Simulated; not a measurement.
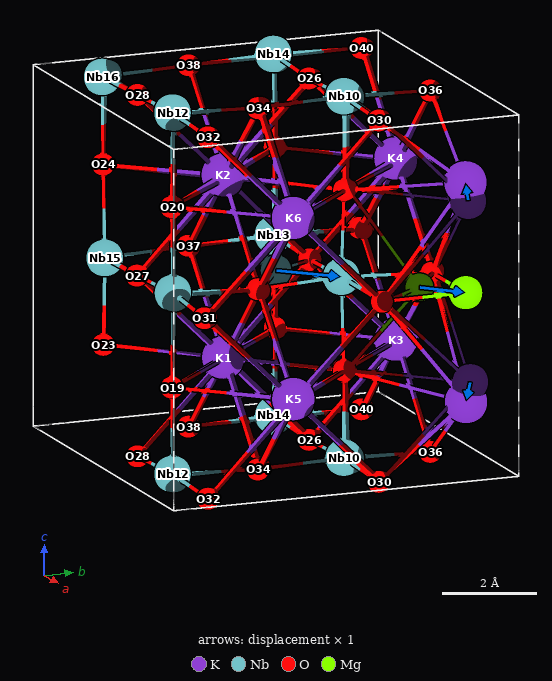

A relaxation of a defect cell of composition K$_{8}$Nb$_{8}$O$_{24}$Mg. The starting structure is drawn faded, the final one solid; blue arrows show the displacements, at their true length.

A ball-and-stick model of the cell of the calculation (origin shifted), seen slightly off an axis.

The calculation used an electronic-structure code, DFT, PBEsol, PAW, plane waves. Set-up: plane-wave cutoff 420 eV; k-point mesh 1 × 1 × 1; mesh shifted by (0.25, 0.25, 0.25); no spin polarisation; atoms relaxed in a fixed cell; force threshold 0.03 eV/Å; at most 80 steps.

Question: Atoms of which element are displaced furthest, and by how much?

Answer: Niobium: up to 1.54 Å, against 1.08 Å for magnesium.

Question: What did the optimiser do to the structure, and how much energy did it gain?

Answer: The energy falls by 28.492 eV per cell of the calculation in 20 accepted moves (23 points after the start). Largest force component: 41 eV/Å at the start, 0.021 eV/Å at the end. The line search rejected the trial step at point 20 of the run. 2 steps only repeated the SCF at the same geometry. A Nb atom moves most: 1.54 Å along [1 1 0]. Largest moves by element: Nb 1.54 Å, Mg 1.08 Å, K 0.47 Å, O 0.14 Å. The cell stays as it was. Near-neighbour distances that change, for instance: Nb–O 3.440 → 2.047 Å, Nb–O 3.405 → 2.047 Å, K–Nb 2.240 → 3.389 Å, K–Nb 2.297 → 3.424 Å. New bonds form: Mg–O (2.88 → 1.93 Å), Mg–O (2.96 → 1.93 Å), Nb–O (2.59 → 1.92 Å), Nb–O (2.62 → 2.06 Å). Among the angles between lasting bonds that change: O–Mg–O 162.1° → 90.0°, O–Nb–O 157.6° → 92.8°, Nb–O–Nb 123.5° → 174.4°. Cost: 110 s on 8 threads of Arm Neoverse-V1, peak memory 0.96 GiB.

Limits of the set-up: the periodic images lie only 8.0 Å apart, so the values are limited by the cell's size.
